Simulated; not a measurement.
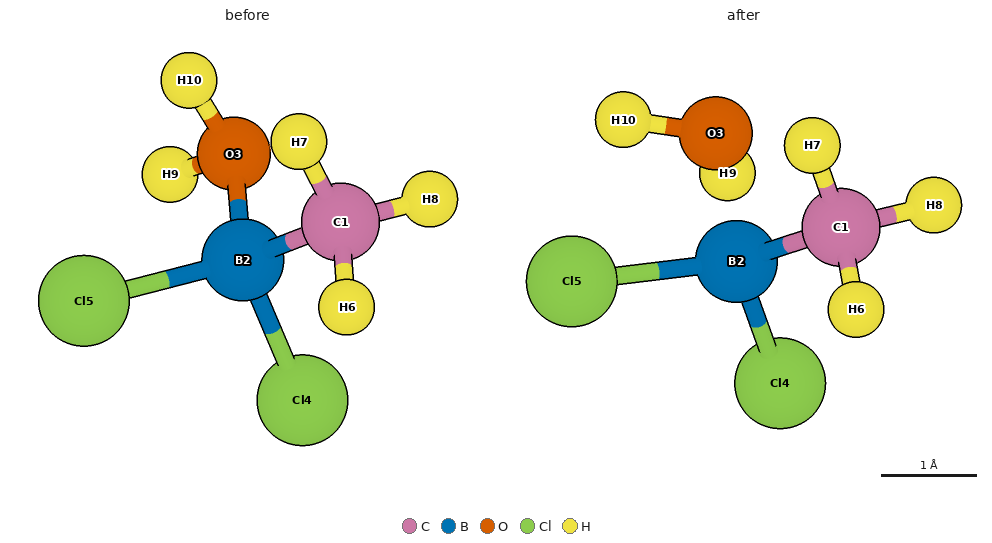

The structure of CH₅BCl₂O (coarse preliminary run) before (left) and after (right) a relaxation, at one scale.

The picture is a ball-and-stick view, seen from a free direction.

The start comes from a force field.

Theory: RKS PBE-D4/def2-SVP. Settings: force threshold 0.03 eV/Å; at most 200 steps.

> Summarise the run.

The energy falls by 67.8 kJ/mol in 9 accepted moves (11 points after the start). Largest force component: 3.2 eV/Å at the start, 0.018 eV/Å at the end. The line search rejected the trial steps at points 8, 10 of the run, counted from 0. H10 moves most after the best rigid fit: 0.83 Å. By element the largest moves are H 0.83 Å, Cl 0.30 Å, O 0.27 Å, B 0.16 Å, C 0.12 Å. Near-neighbour distances that change, for instance: B2–O3 1.449 → 1.702 Å, C1–H8 1.046 → 1.109 Å, C1–H6 1.164 → 1.109 Å, O3–H10 1.017 → 0.988 Å. Among the angles between lasting bonds that change: C1–B2–Cl4 110.6° → 116.4°, H9–O3–H10 100.4° → 105.5°, Cl4–B2–Cl5 108.1° → 112.7°. The run took about 50 core-seconds on a shared host.
